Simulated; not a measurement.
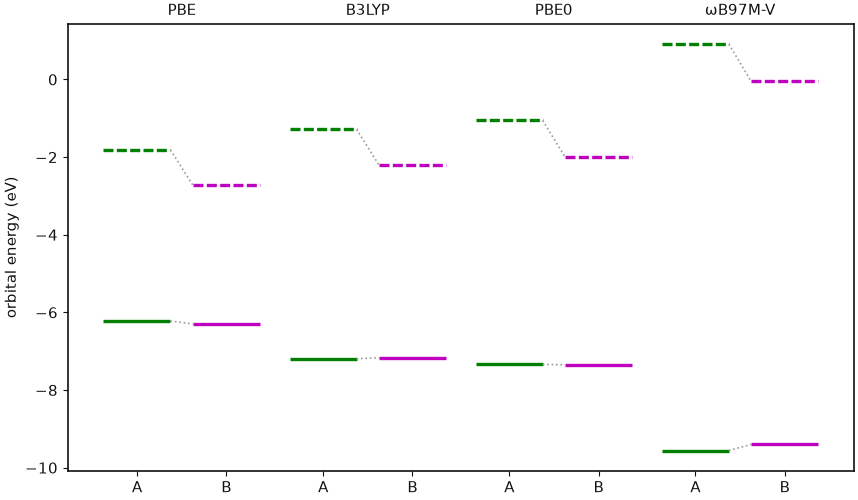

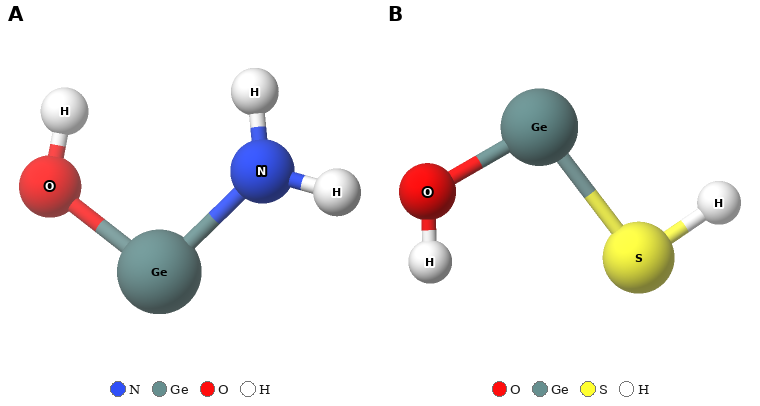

One change: A, GeNH₃O (SMILES [NH2][Ge][OH]), becomes B, GeH₂SO (SMILES [OH][Ge][SH]). NH₂ on Ge is replaced by SH. HOMO (solid) and LUMO (dashed) computed in def2-TZVPP at PBE0-D4/def2-TZVP geometries, both minima by their frequencies, gas phase. Empty levels above zero depend strongly on the basis.

Q: What does the change do to HOMO and LUMO?

A: PBE: the HOMO falls by 0.07 eV, the LUMO falls by 0.90 eV, and the separation goes from 4.41 to 3.58 eV. B3LYP: the HOMO rises by 0.03 eV, the LUMO falls by 0.92 eV, and the separation goes from 5.91 to 4.97 eV. PBE0: the HOMO hardly moves, the LUMO falls by 0.94 eV, and the separation goes from 6.28 to 5.36 eV. ωB97M-V: the HOMO rises by 0.16 eV, the LUMO falls by 0.96 eV, and the separation goes from 10.47 to 9.35 eV.

Q: Do the functionals agree on the effect?

A: Not on every direction; the HOMO shift lies between −0.07 and 0.16 eV and the LUMO shift between −0.96 and −0.90 eV, while the separations themselves differ by up to 6.1 eV between functionals.
